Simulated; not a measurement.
```sh
dft run in.yaml --threads 2 --pin off --events-out ev --progress --plain --max-ram 5222MiB
```

```yaml
crystal:
  periodic: [false, false, false]
  atoms:
    - {symbol: K, position_ang: [-0.325284, -0.027022, -3.233270]}
    - {symbol: O, position_ang: [0.532460, -0.201953, 1.313376]}
    - {symbol: C, position_ang: [-0.290407, 0.177520, 0.373294]}
    - {symbol: O, position_ang: [-0.119105, 0.012886, -0.815944]}
    - {symbol: H, position_ang: [1.309279, -0.638828, 0.928745]}
    - {symbol: H, position_ang: [-1.170955, 0.672087, 0.798598]}
basis:
  gaussian: {orbitals: "def2-TZVPPD.json"}
total_charge: 1
hamiltonian: {xc: pbe0, dispersion: d4}
output: {orbitals: {seedname: orbitals}}
```

Geometry: a pair of rigid molecules at a changed separation.

What structure does this define?

The species is CH₂KO₂⁺. All atoms lie on one plane. Coordination, clear cases only: 1 O bent; 1 C trigonal planar.

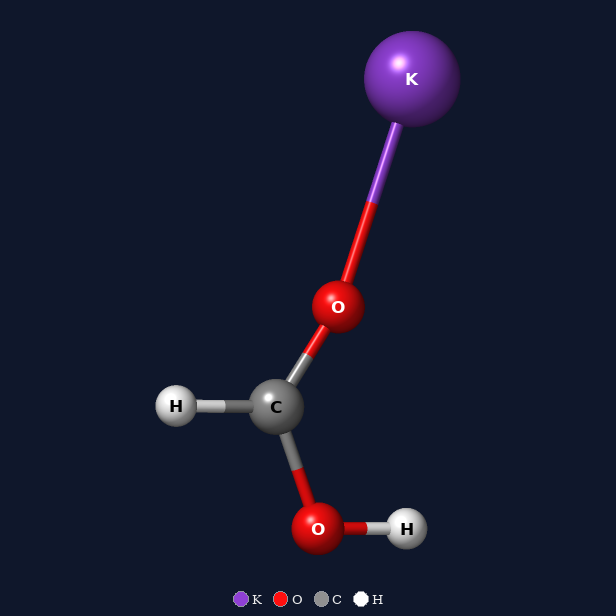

The PBE0-D4/def2-TZVPPD run behind this (6 atoms in its input) took 3.6 s on 2 threads (processor not recorded). The program was a development build.
